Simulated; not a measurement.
# Liquid copper from first principles

48 atoms of copper, liquid at about 1440 K and 8.00 g/cm³, followed by molecular dynamics with forces from PBEsol. The left panel shows the mean square of the distance that atoms have moved after a given time, the right one g(r), the number of pairs at each distance against that of a uniform spread, up to 4.2 Å.

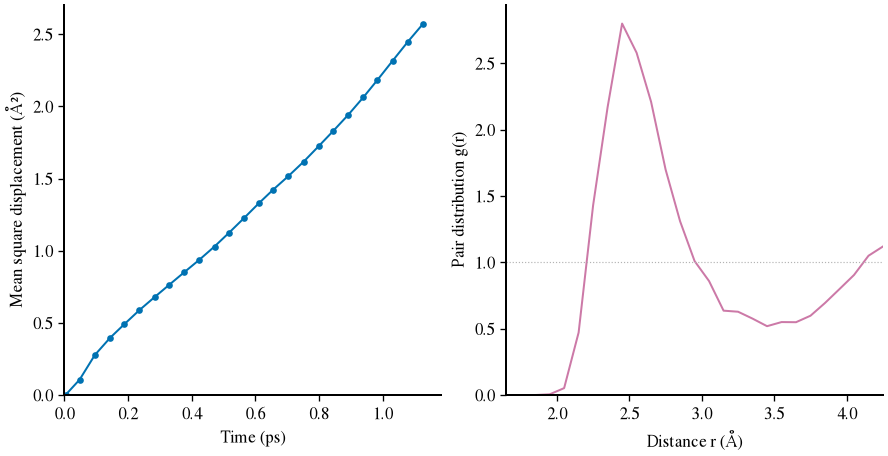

Cu reaches 2.6 Å² after 1.1 ps. The slope of the second half, divided by six, gives a diffusion coefficient of about 4 × 10⁻⁵ cm²/s; a run this short in a cell this small gives such values only roughly. The first peak of g(r), at about 2.5 Å, is the distance to the nearest neighbours.

Values given without a source come from calculations.

Cost of the run (dynamics of 750 steps, PBEsol, Cu, 48 atoms, k-mesh 1×1×1, cutoff 420 eV): 2.2 h of wall time on 4 threads of Arm Neoverse V2, shared host.
